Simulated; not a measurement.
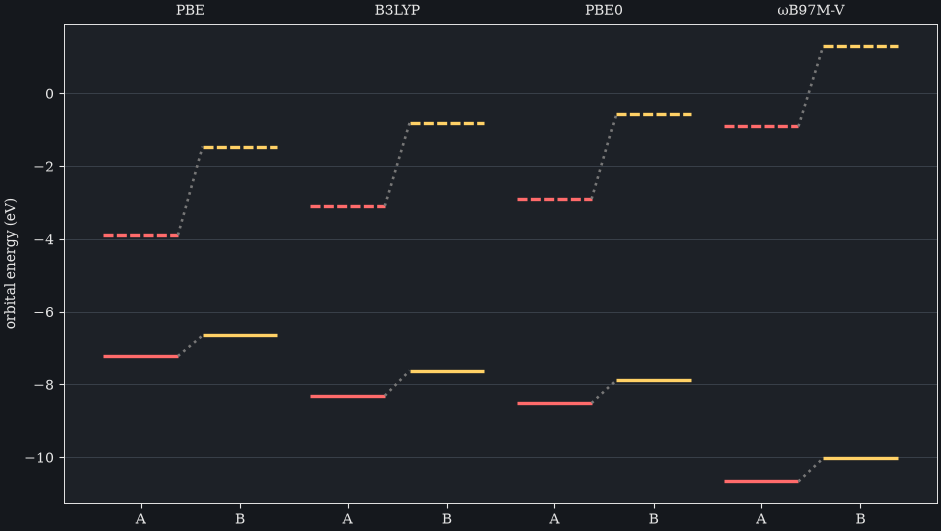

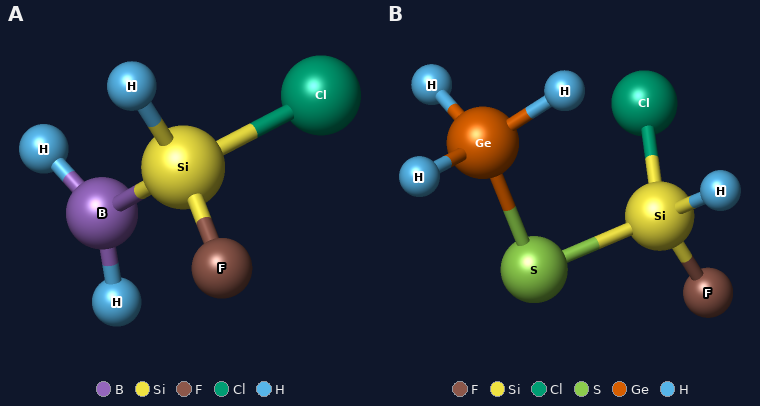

One change: A, BSiH₃ClF (SMILES B[Si@@H](F)Cl), becomes B, GeSiH₄SClF (SMILES F[Si@@H](Cl)[S][GeH3]). BH₂ on Si is replaced by GeH₃S (bound through S). HOMO (solid) and LUMO (dashed) computed in def2-TZVPP at PBE0-D4/def2-TZVP geometries, both minima by their frequencies, gas phase. Empty levels above zero depend strongly on the basis.

What does the change do to HOMO and LUMO?

Answer. PBE: the HOMO rises by 0.56 eV, the LUMO rises by 2.43 eV, and the separation goes from 3.32 to 5.19 eV. B3LYP: the HOMO rises by 0.69 eV, the LUMO rises by 2.28 eV, and the separation goes from 5.22 to 6.81 eV. PBE0: the HOMO rises by 0.63 eV, the LUMO rises by 2.34 eV, and the separation goes from 5.61 to 7.32 eV. ωB97M-V: the HOMO rises by 0.64 eV, the LUMO rises by 2.21 eV, and the separation goes from 9.76 to 11.33 eV.

Do the functionals agree on the effect?

Answer. They agree on the direction for both levels; the HOMO shift lies between 0.56 and 0.69 eV and the LUMO shift between 2.21 and 2.43 eV, while the separations themselves differ by up to 6.4 eV between functionals.

Known limits of this run: one conformer of each flexible molecule.
